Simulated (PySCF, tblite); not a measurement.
# C₄H₈B₂: geometry, infrared bands and NMR shifts

What infrared bands and NMR shifts should C₄H₈B₂ (`B/C=C/C(B)=C`) show?

Computed with tblite 0.8.0 and PySCF 2.14.0, with density-fitted response routines of our own, on a single molecule in the gas phase. Atoms count from 0, in the outputs and in this text.

## 1. The molecule as given

14 atoms, charge 0, multiplicity 1; geometry from: force field or distance geometry start.

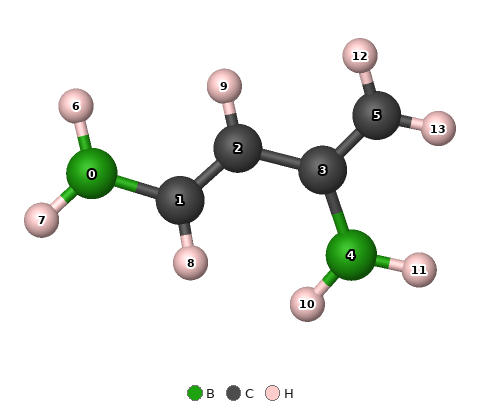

As it starts; boron green, carbon dark grey, hydrogen pink, atoms numbered; sticks join atoms by distance.

## 2. Optimising the geometry with GFN2-xTB

Job settings and geometry (Å):

```
{"job": {"kind": "relax", "xc": "GFN2-xTB", "basis": "xTB"}, "charge": 0, "multiplicity": 1}
B      2.844200     0.083500    -0.145900
C      1.323100    -0.295500    -0.317200
C      0.367200     0.432300     0.251900
C     -1.090900     0.134400     0.115100
B     -1.625700    -1.285200    -0.338600
C     -1.987000     1.065000     0.450500
H      3.152500     1.038200     0.481500
H      3.675900    -0.571300    -0.651300
H      1.111100    -1.176700    -0.901900
H      0.631700     1.327600     0.805000
H     -0.899100    -2.196000    -0.528500
H     -2.790700    -1.483600    -0.431700
H     -1.668700     2.045900     0.800800
H     -3.044300     0.880900     0.388100
```

Started as:

```
> OMP_NUM_THREADS=1 python probes_run.py task.json out
```

One launch serves the whole session: the jobs run in the order shown.

The log of the run:

```text
step      E/eV     max force
  0    -408.64351    2.014
  1    -408.70368    0.959
  2    -408.72272    0.465
  3    -408.73506    0.345
  4    -408.74039    0.194
  5    -408.74243    0.146
  6    -408.74439    0.154
  7    -408.74574    0.126
  8    -408.74662    0.077
  9    -408.74705    0.063
 10    -408.74733    0.062
 11    -408.74762    0.058
 12    -408.74794    0.045
 13    -408.74819    0.045
 14    -408.74836    0.039
 15    -408.74853    0.032
 16    -408.74875    0.044
 17    -408.74897    0.044
 18    -408.74916    0.037
 19    -408.74929    0.028
 20    -408.74943    0.032
 21    -408.74959    0.036
 22    -408.74979    0.042
 23    -408.75001    0.038
 24    -408.75023    0.043
 25    -408.75045    0.041
 26    -408.75069    0.046
 27    -408.75094    0.042
 28    -408.75120    0.044
 29    -408.75142    0.037
 30    -408.75159    0.032
 31    -408.75172    0.035
 32    -408.75185    0.033
 33    -408.75199    0.041
 34    -408.75214    0.039
 35    -408.75229    0.029
 36    -408.75245    0.031
 37    -408.75262    0.041
 38    -408.75277    0.039
 39    -408.75291    0.032
 40    -408.75303    0.029
 41    -408.75316    0.031
 42    -408.75330    0.041
 43    -408.75351    0.046
 44    -408.75380    0.046
 45    -408.75416    0.047
 46    -408.75449    0.041
 47    -408.75472    0.052
 48    -408.75472    0.066
 49    -408.75513    0.044
 50    -408.75542    0.043
 51    -408.75604    0.040
 52    -408.75635    0.041
 53    -408.75669    0.069
 54    -408.75689    0.055
 55    -408.75720    0.028
 56    -408.75730    0.030
 57    -408.75759    0.035
 58    -408.75775    0.028
 59    -408.75785    0.021
 60    -408.75790    0.018
 61    -408.75796    0.022
 62    -408.75802    0.020
 63    -408.75814    0.025
 64    -408.75820    0.027
 65    -408.75827    0.024
 66    -408.75833    0.016
 67    -408.75837    0.016
 68    -408.75841    0.015
 69    -408.75844    0.012
 70    -408.75845    0.011
 71    -408.75847    0.009
```

Relaxation path: (not every step is listed)

| step | energy from step 0 (eV) | largest force (eV/Å) |
| --- | --- | --- |
| 0 | 0.0000 | 2.0139 |
| 1 | -0.0602 | 0.9586 |
| 2 | -0.0792 | 0.4646 |
| 3 | -0.0915 | 0.3454 |
| 4 | -0.0969 | 0.1944 |
| 5 | -0.0989 | 0.1458 |
| 6 | -0.1009 | 0.1540 |
| 7 | -0.1022 | 0.1261 |
| 8 | -0.1031 | 0.0766 |
| 13 | -0.1047 | 0.0452 |
| 18 | -0.1057 | 0.0367 |
| 23 | -0.1065 | 0.0381 |
| 28 | -0.1077 | 0.0439 |
| 33 | -0.1085 | 0.0408 |
| 38 | -0.1093 | 0.0388 |
| 43 | -0.1100 | 0.0459 |
| 48 | -0.1112 | 0.0660 |
| 53 | -0.1132 | 0.0691 |
| 58 | -0.1142 | 0.0285 |
| 63 | -0.1146 | 0.0253 |
| 66 | -0.1148 | 0.0158 |
| 67 | -0.1149 | 0.0155 |
| 68 | -0.1149 | 0.0154 |
| 69 | -0.1149 | 0.0120 |
| 70 | -0.1149 | 0.0110 |
| 71 | -0.1150 | 0.0094 |

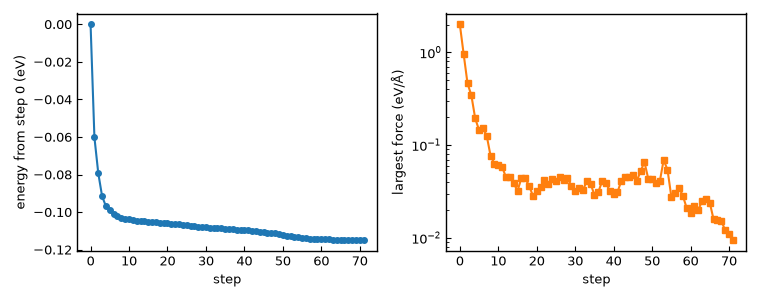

Energy and force, step by step.

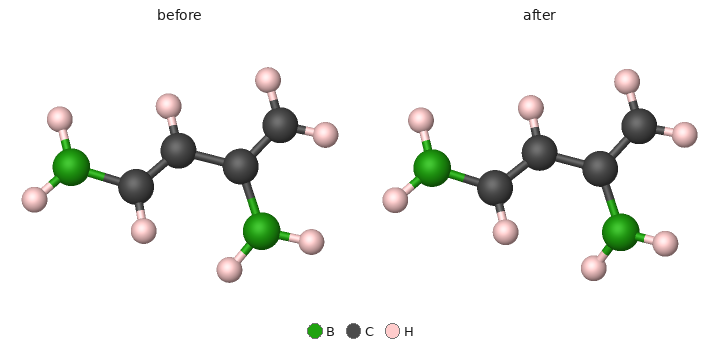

Before and after, at one scale.

Distances of close pairs at the start and the end, largest changes first:

| bond | before (Å) | after (Å) | change (Å) |
| --- | --- | --- | --- |
| B0–C1 | 1.577 | 1.535 | -0.042 |
| C2–C3 | 1.494 | 1.458 | -0.036 |
| C3–B4 | 1.583 | 1.555 | -0.029 |
| C1–C2 | 1.329 | 1.348 | +0.018 |
| B4–H11 | 1.185 | 1.169 | -0.016 |
| C3–C5 | 1.335 | 1.347 | +0.013 |
| B4–H10 | 1.180 | 1.168 | -0.012 |
| B0–H6 | 1.183 | 1.171 | -0.012 |

The next job starts from the end point, and lists it.

## 3. Harmonic vibrations with GFN2-xTB

Job settings and geometry (Å):

```
{"job": {"kind": "ir", "xc": "GFN2-xTB", "basis": "xTB"}, "charge": 0, "multiplicity": 1}
B      2.826858     0.102535    -0.188518
C      1.350522    -0.302210    -0.301586
C      0.341663     0.411891     0.235183
C     -1.078396     0.103285     0.113669
B     -1.603885    -1.284048    -0.351869
C     -1.958888     1.047299     0.499794
H      3.125188     1.061201     0.414137
H      3.658580    -0.536845    -0.707077
H      1.069552    -1.197574    -0.846312
H      0.579706     1.324649     0.772176
H     -0.988866    -2.256167    -0.148451
H     -2.657217    -1.362109    -0.852845
H     -1.643367     1.987357     0.929558
H     -3.022126     0.900264     0.409976
```

The log of the run:

```text
mode    cm-1     km/mol
  1      82.6      0.73
  2     118.9      2.78
  3     135.5      0.26
  4     187.8      0.55
  5     203.8      1.99
  6     298.4      0.49
  7     390.7      0.52
  8     424.5      0.14
  9     492.1      0.35
 10     613.1      2.77
 11     785.6     20.92
 12     793.5     63.67
 13     821.0    102.96
 14     838.7    111.81
 15     846.5     44.14
 16     873.0      3.11
 17     911.5     29.91
 18     976.4      9.17
 19    1020.0     20.17
 20    1040.1     20.33
 21    1180.9     40.60
 22    1206.2     79.42
 23    1251.5     59.22
 24    1288.0     31.12
 25    1311.5      3.23
 26    1405.6      6.03
 27    1588.1     35.06
 28    1606.1    134.95
 29    2628.1    180.65
 30    2646.0     84.90
 31    2658.3    163.49
 32    2679.1    114.12
 33    3017.1     16.79
 34    3035.2     77.09
 35    3066.5     29.91
 36    3117.0     28.29
```

Which atoms move in the most intense modes:

| cm⁻¹ | km/mol | atoms |
| --- | --- | --- |
| 821 | 103.0 | H10 31 %, H11 30 %, B4 26 % |
| 839 | 111.8 | H7 16 %, H6 16 %, B0 15 % |
| 1206 | 79.4 | H7 31 %, H8 22 %, H6 18 %, B0 17 % |
| 1606 | 134.9 | C2 45 %, C1 44 % |
| 2628 | 180.7 | H6 64 %, H7 32 % |
| 2646 | 84.9 | H11 58 %, H10 38 % |
| 2658 | 163.5 | H7 61 %, H6 28 %, B0 11 % |
| 2679 | 114.1 | H10 55 %, H11 34 %, B4 11 % |

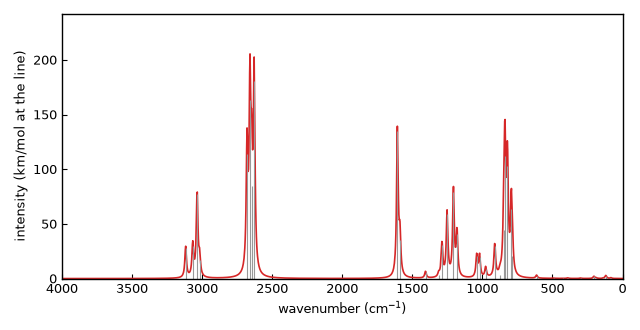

The infrared spectrum from these modes, unscaled. Lines are broadened to a width of 14 cm⁻¹ (Lorentzian).

## 4. NMR shieldings: PBE0/pcSseg-1

Settings changed since step 3:

```diff
@@ -1,2 +1,2 @@
-{"job": {"kind": "ir", "xc": "GFN2-xTB", "basis": "xTB"}, "charge": 0, "multiplicity": 1}
+{"job": {"kind": "nmr", "xc": "PBE0", "basis": "pcSseg-1"}, "charge": 0, "multiplicity": 1}
 B      2.826858     0.102535    -0.188518
```

Method: GIAO PBE0/pcSseg-1 NMR shielding, non-relativistic, gas phase.

The log of the run:

```text
coarse grid: 11480 points
cycle   1  E = -206.4825315157  dE =  4.588e-01  |g| = 3.296e-01  |ddm| = 3.227e+00
cycle   2  E = -206.4678049657  dE =  1.473e-02  |g| = 4.099e-01  |ddm| = 7.882e-01
cycle   3  E = -206.5146846240  dE = -4.688e-02  |g| = 1.116e-01  |ddm| = 4.851e-01
cycle   4  E = -206.5179876755  dE = -3.303e-03  |g| = 2.718e-02  |ddm| = 1.118e-01
cycle   5  E = -206.5181909463  dE = -2.033e-04  |g| = 6.712e-03  |ddm| = 3.351e-02
cycle   6  E = -206.5182062902  dE = -1.534e-05  |g| = 1.016e-03  |ddm| = 7.719e-03
cycle   7  E = -206.5182065084  dE = -2.182e-07  |g| = 5.786e-04  |ddm| = 1.420e-03
final grid: 110224 points
cycle   8  E = -206.5522879995  dE = -3.929e-05  |g| = 6.829e-03  |ddm| = 3.535e-02
cycle   9  E = -206.5522860819  dE =  1.918e-06  |g| = 7.389e-03  |ddm| = 1.512e-02
cycle  10  E = -206.5523013056  dE = -1.522e-05  |g| = 1.563e-03  |ddm| = 8.306e-03
cycle  11  E = -206.5523019584  dE = -6.527e-07  |g| = 3.090e-04  |ddm| = 1.529e-03
cycle  12  E = -206.5523019820  dE = -2.361e-08  |g| = 6.498e-05  |ddm| = 2.634e-04
cycle  13  E = -206.5523019830  dE = -1.005e-09  |g| = 2.123e-05  |ddm| = 6.496e-05
cycle  14  E = -206.5523019831  dE = -9.589e-11  |g| = 9.741e-06  |ddm| = 2.613e-05
converged SCF energy = -206.5523019831

GIAO shielding tensors (ppm)
atom      isotropic    diamagn.    paramagn.     s11        s22        s33       span
  0 B       28.782     191.486    -162.704    -24.877    -16.225    127.447    152.324
  1 C       38.685     255.253    -216.568    -70.665     12.848    173.872    244.536
  2 C        8.695     256.125    -247.430    -96.140      0.603    121.621    217.760
  3 C       22.191     256.335    -234.144    -87.262    -13.987    167.821    255.083
  4 B       22.496     193.083    -170.587    -35.485    -24.985    127.957    163.442
  5 C       28.946     253.809    -224.862    -77.383     14.893    149.329    226.711
  6 H       24.735      29.768      -5.033     18.333     27.828     28.043      9.710
  7 H       24.666      29.241      -4.574     19.542     26.873     27.585      8.043
  8 H       24.161      33.443      -9.282     20.237     23.950     28.296      8.059
  9 H       24.055      34.415     -10.360     20.436     23.760     27.969      7.533
 10 H       23.893      30.488      -6.595     17.125     26.103     28.452     11.326
 11 H       24.325      30.085      -5.760     18.020     26.616     28.340     10.320
 12 H       24.817      31.327      -6.510     20.918     25.390     28.142      7.223
 13 H       24.974      29.840      -4.866     21.892     25.074     27.955      6.063
```

Wall time 26 s (1 thread of Intel Xeon at 2.70GHz, shared host); peak memory 0.69 GiB.

The references, computed at this level on geometries of the same kind, shield at (ppm): 1H TMS 31.72, 13C TMS 186.9, 11B BF3·OEt2 100.1. Their shielding less the atom's gives the shift. The references are single molecules in the gas phase. Atoms listed in one row are averaged.

| atoms | environment | σ (ppm) | δ (ppm) | δ scaled to CDCl3 |
| --- | --- | --- | --- | --- |
| C2 | alkene CH | 8.7 | 178.2 | 172.0 |
| C3 | fully substituted alkene carbon | 22.2 | 164.7 | 158.9 |
| C5 | terminal =CH2 carbon | 28.9 | 158.0 | 152.3 |
| C1 | alkene CH | 38.7 | 148.2 | 142.8 |
| H9 | hydrogen on an alkene CH | 24.06 | 7.66 | 7.33 |
| H10, H11 | hydrogen on a boron bonded to C | 24.11 | 7.61 | – |
| H8 | hydrogen on an alkene CH | 24.16 | 7.56 | 7.23 |
| H6, H7 | hydrogen on a boron bonded to C | 24.70 | 7.02 | – |
| H12 | hydrogen on a terminal =CH2 carbon | 24.82 | 6.90 | 6.61 |
| H13 | hydrogen on a terminal =CH2 carbon | 24.97 | 6.74 | 6.46 |
| B4 | boron bonded to C, 2 H | 22.5 | 77.6 | – |
| B0 | boron bonded to C, 2 H | 28.8 | 71.3 | – |

The scaled column applies a straight-line fit of computed shieldings to shifts measured in CDCl3 (root-mean-square error 0.16 ppm for H, 1.9 ppm for C).

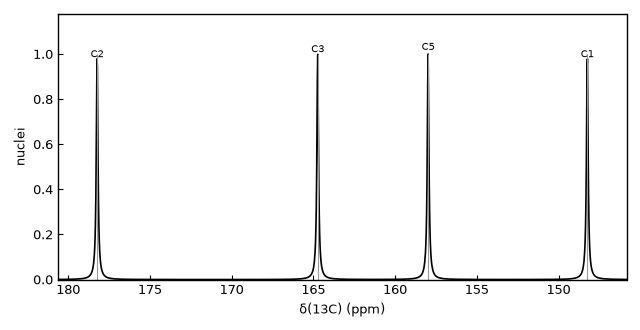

13C lines at the computed shifts, without couplings. Lines are broadened to a width of 0.12 ppm (Lorentzian).

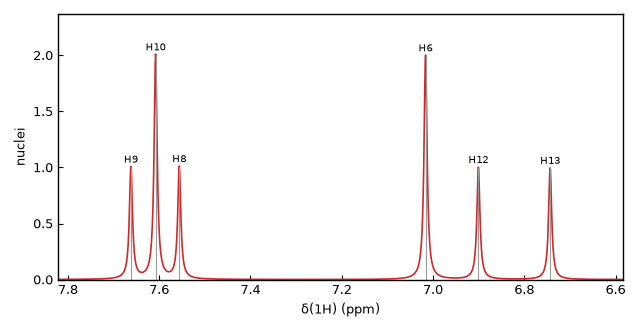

1H lines at the computed shifts, without couplings. Lines are broadened to a width of 0.01 ppm (Lorentzian).

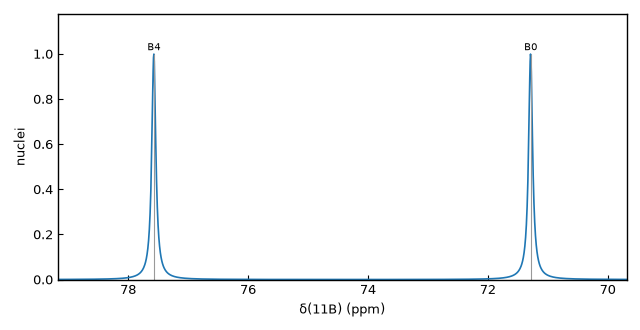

11B lines at the computed shifts, without couplings. Lines are broadened to a width of 0.08 ppm (Lorentzian).

The run also stored atomic charges by several schemes (e):

| atoms | Mulliken | IAO | Hirshfeld | ESP fit |
| --- | --- | --- | --- | --- |
| B0 | 0.19 | 0.00 | 0.12 | 0.33 |
| C1 | -0.31 | -0.28 | -0.12 | -0.30 |
| C2 | -0.05 | -0.05 | 0.00 | -0.13 |
| C3 | -0.41 | -0.12 | -0.06 | 0.01 |
| B4 | 0.26 | 0.04 | 0.15 | 0.36 |
| C5 | -0.06 | -0.22 | -0.04 | -0.37 |

Hirshfeld charges:

B0 0.12; C1 -0.12; C2 0.00; C3 -0.06; B4 0.15; C5 -0.04; H6 -0.07; H7 -0.06; H8 0.04; H9 0.05; H10 -0.05; H11 -0.06; H12 0.06; H13 0.06

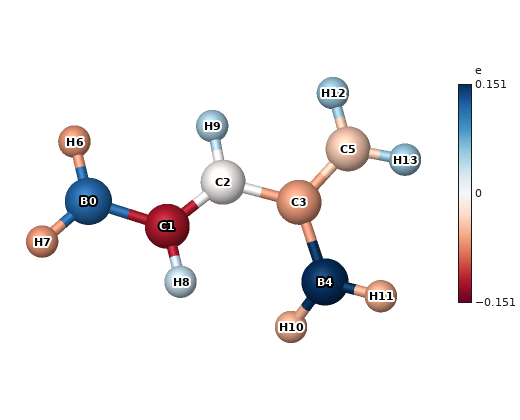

Hirshfeld charges, as colours on the atoms.

Mayer bond orders: B0–C1 1.07, C1–C2 1.75, C2–C3 1.06, C3–B4 0.99, C3–C5 1.82.

## 5. Summary of results

| quantity | value |
| --- | --- |
| strongest single infrared mode (GFN2-xTB) | 2628 cm⁻¹, 181 km/mol |
| zero-point energy (GFN2-xTB) | 65.1 kcal/mol |
| 13C shifts against TMS (PBE0/pcSseg-1) | 178.2, 164.7, 158.0, 148.2 ppm |
| 1H shifts against TMS (PBE0/pcSseg-1, means over atoms taken as alike) | 7.66, 7.61, 7.56, 7.02, 6.90, 6.74 ppm |
| 11B shifts against BF3·OEt2 (PBE0/pcSseg-1) | 77.6, 71.3 ppm |

In words: The optimisation took 71 steps and gained 0.115 eV; among the close pairs (by a distance rule), B0–C1 changed most, from 1.577 to 1.535 Å. All 36 modes are real, so the xTB geometry is a minimum. The strongest single mode, at 2628 cm⁻¹, moves mainly H6 and H7. Unscaled tight-binding wavenumbers are off by several per cent, some by more. Its intensities can rank the bands wrongly.
